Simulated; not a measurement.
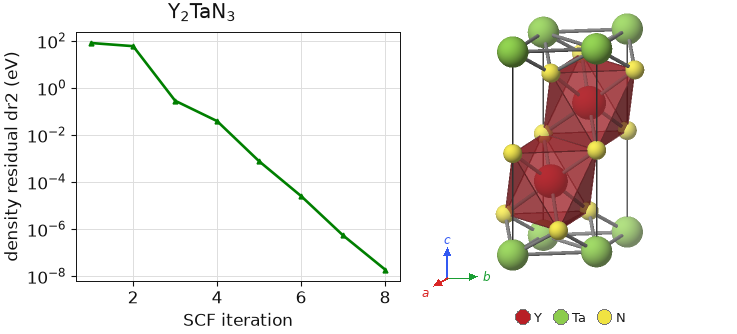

Beside the plot: the structure in its conventional cell.

The plot shows the SCF iterations of a calculation: density residual dr2. The starting density is a sum of atomic densities corrected by a trained network.

Y$_{2}$TaN$_{3}$ (6 atoms in the cell), run with an electronic-structure code.

```
crystal:
  lattice:
    - [2.32262837, 0.0, 0.0]
    - [-1.16131418, 2.01145517, 0.0]
    - [0.0, 0.0, 5.73530691]
  atoms:
    - { symbol: "Y", position: [0.3333333333, 0.6666666667, 0.6740520274] }
    - { symbol: "Y", position: [0.6666666667, 0.3333333333, 0.3259479726] }
    - { symbol: Ta, position: [0.0, 0.0, 0.0] }
    - { symbol: "N", position: [0.0, 0.0, 0.5] }
    - { symbol: "N", position: [0.3333333333, 0.6666666667, 0.1417799303] }
    - { symbol: "N", position: [0.6666666667, 0.3333333333, 0.8582200697] }
basis:
  ecutwfc: 420
kpoints:
  mp_grid: { grid: [12, 12, 6] }
hamiltonian:
  xc: pbe
scf:
  occupations: { method: fermi_dirac, width: 0.15 }
  max_iter: 75
output:
  forces: true
  eigenvalues: true
  stress: true
```

Command:
```bash
dft run input.yaml --threads 4 --pin off --max-ram 8192MiB --backend cpu --events-out ev --progress --plain --runs-dir out
```

Question: Was self-consistency reached?

Answer: It converged, after 8 iterations. The residual falls at every step.

Question: Is anything amiss with this input?

Answer: The input holds a fault (a lattice far too small). The SCF closed all the same, which doesn't make the results meaningful for the real system.

Run time: the run behind this (6 atoms in its input) needed 2.7 s of wall time on 4 threads of Intel Xeon Platinum 8259CL (Skylake/Cascade Lake), with a peak memory of 0.45 GiB. The host was shared, and the program was a development build.
